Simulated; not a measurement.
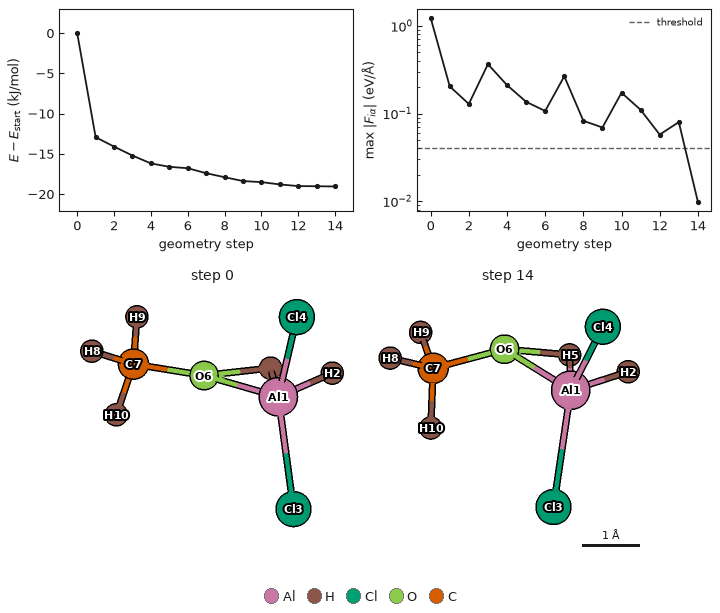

First and last geometry of a constrained relaxation of CH$_{5}$AlCl$_{2}$O, with the history of the run. The picture is a ball-and-stick view, seen at a tilt.

The reaction that was planned forms Al1–O6, H2–H5 and breaks Al1–H2, H5–O6 (atoms numbered from 1 in input order).

All numbers below come from RKS PBE0-D4/def2-SVP.

Input file:
```yaml
crystal:
  periodic: [false, false, false]
  atoms:
    - {symbol: Al, position_ang: [-1.441900, 0.352300, -0.290400]}
    - {symbol: H, position_ang: [-1.707000, -1.041500, 0.688000]}
    - {symbol: Cl, position_ang: [-2.044900, -0.129900, -2.174700]}
    - {symbol: Cl, position_ang: [-2.153500, 1.959900, 0.736600]}
    - {symbol: H, position_ang: [-0.589600, -0.876700, 0.586400]}
    - {symbol: O, position_ang: [0.241300, -0.027200, 0.039400]}
    - {symbol: C, position_ang: [1.648800, -0.056400, 0.091500]}
    - {symbol: H, position_ang: [2.036500, 0.949000, -0.069200]}
    - {symbol: H, position_ang: [1.971800, -0.407100, 1.074100]}
    - {symbol: H, position_ang: [2.038600, -0.722500, -0.681600]}
basis:
  gaussian: {orbitals: def2-SVP}
hamiltonian: {xc: pbe0, dispersion: d4}
relax: {f_tol: 0.04, max_steps: 150, escape_saddle: false, constraints: [{distance: [0, 5]}, {distance: [1, 4]}, {distance: [0, 1]}, {distance: [4, 5]}]}
```

Launched with:
```bash
dft run in.yaml --threads 8 --pin off --events-out ev --progress --plain --max-ram 19148MiB
```

Q: Read the history and describe the run.

A: It converged. The largest move after the best rigid fit is that of Cl3, 0.64 Å. Largest moves by element: Cl 0.64 Å, H 0.50 Å, O 0.48 Å, Al 0.14 Å, C 0.12 Å. Some distances before and after: Al1–Cl3 2.036 → 2.106 Å, Al1–H5 1.734 → 1.803 Å, Al1–Cl4 2.036 → 2.097 Å, C7–H10 1.092 → 1.102 Å. Bond angles that change, for instance: Al1–O6–C7 165.6° → 136.8°, Cl4–Al1–H5 118.5° → 124.3°, Cl3–Al1–Cl4 123.4° → 119.1°. After 14 geometry steps the energy has fallen by 19.0 kJ/mol. Largest force component left free by the constraints: 1.2 eV/Å at the start, 0.0098 eV/Å at the end.

| step | E − E(0), kJ/mol | largest force component, eV/Å |
| --- | --- | --- |
| 0 | 0.00 | 1.2322 |
| 1 | -12.92 | 0.2039 |
| 2 | -14.08 | 0.1285 |
| 3 | -15.20 | 0.3656 |
| 4 | -16.17 | 0.2110 |
| 5 | -16.60 | 0.1361 |
| 6 | -16.77 | 0.1069 |
| 7 | -17.39 | 0.2661 |
| 8 | -17.89 | 0.0826 |
| 9 | -18.36 | 0.0692 |
| 10 | -18.50 | 0.1728 |
| 11 | -18.79 | 0.1101 |
| 12 | -18.99 | 0.0575 |
| 13 | -19.01 | 0.0798 |
| 14 | -19.04 | 0.0098 |

Run time: the PBE0-D4/def2-SVP run behind this (10 atoms in its input) needed 24 s on 8 threads of Arm Neoverse V1. The host was shared, so the time is rough. The program was a development build.
